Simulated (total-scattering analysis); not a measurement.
# Neighbours and bond angles in liquid Al₂O₃

Liquid Al₂O₃ at 2500 K, in a periodic box of 70 atoms; ab initio molecular dynamics, DFT, LDA, plane waves, PAW, Langevin thermostat, no spin, fixed volume, run in the unnamed code. The density is 2.85 g/cm³, the mean pressure −3.4 GPa. All curves are averages over 1.7 ps. That is long enough for bond lengths and angles, too short for slow changes of the network. It starts from the last frame of a classical run.

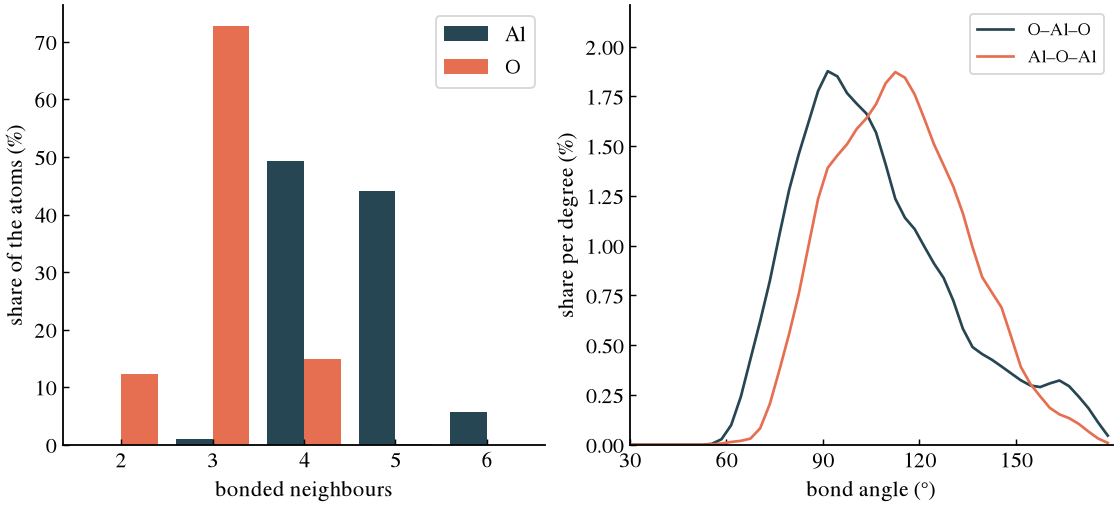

Two atoms count as bonded up to 2.58 Å for Al–O, the first minimum of their pair function; no other pairs are counted. 49 % of the Al atoms have four neighbours (4.54 on average). 73 % of the O atoms have three neighbours (3.03 on average). The O–Al–O angle is most common between 86° and 106°. The Al–O–Al angle is most common between 100° and 122°.

Unless a measurement is named, the values are calculated.

Run time: 1.9 h on 4 threads of Arm Neoverse V1, shared host (unnamed code, dynamics stopped short of 1644 steps, LDA, Al2O3, 70 atoms, k-mesh 1×1×1, cutoff 420 eV).
